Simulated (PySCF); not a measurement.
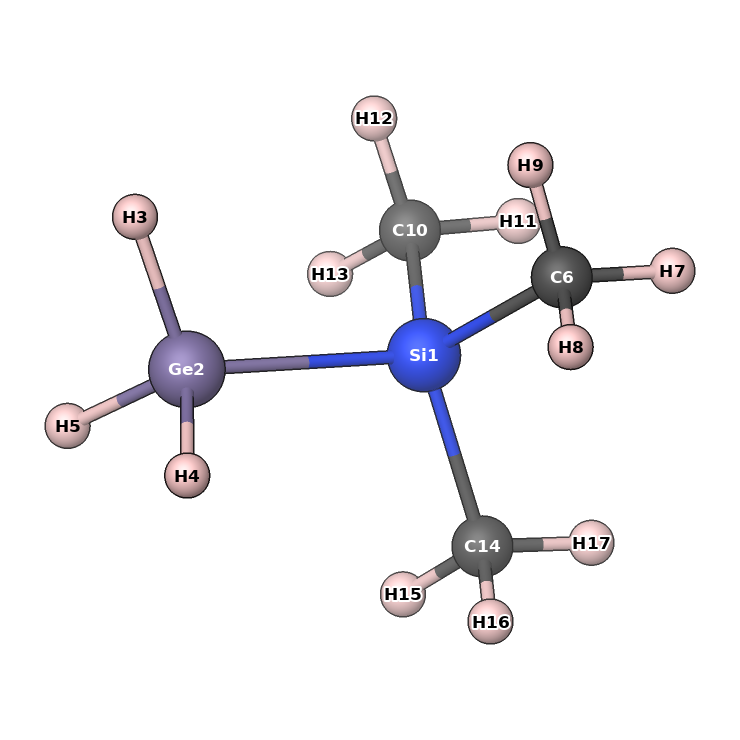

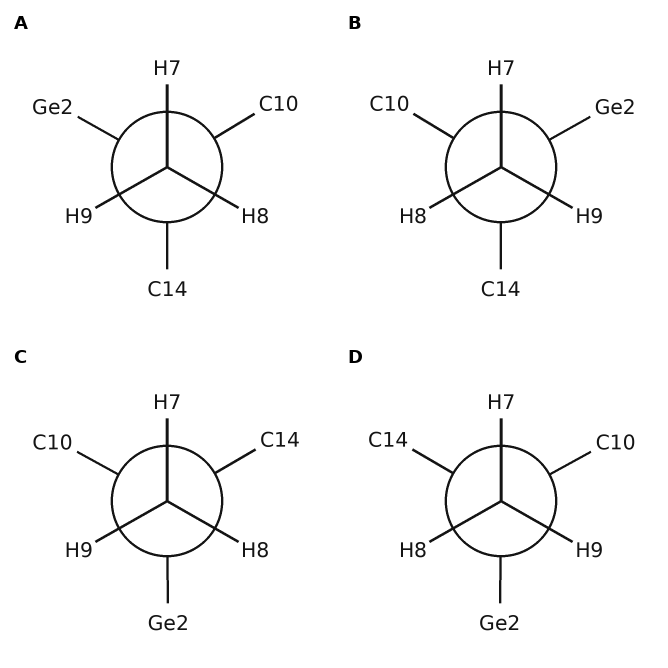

Depth is shown by fading: the farther an atom, the more it takes the colour of the background. Bonds that would overlap in a projection are set slightly apart. The computed structure is the end point of a PBE0-D3(BJ)/def2-SVP optimisation. No frequency run is at hand to confirm it as a minimum.

Which Newman projection shows the view along C6–Si1, with C6 in front?

C. The torsion angle H7–C6–Si1–Ge2 is 179°, antiperiplanar (anti).

Timing: the PBE0-D3(BJ)/def2-SVP geometry optimisation behind this (17 atoms in its input) took 2.7 min of wall time on one thread of Intel Xeon at 2.5 GHz, with a peak memory of 0.61 GiB. The host was shared, so the time is rough.
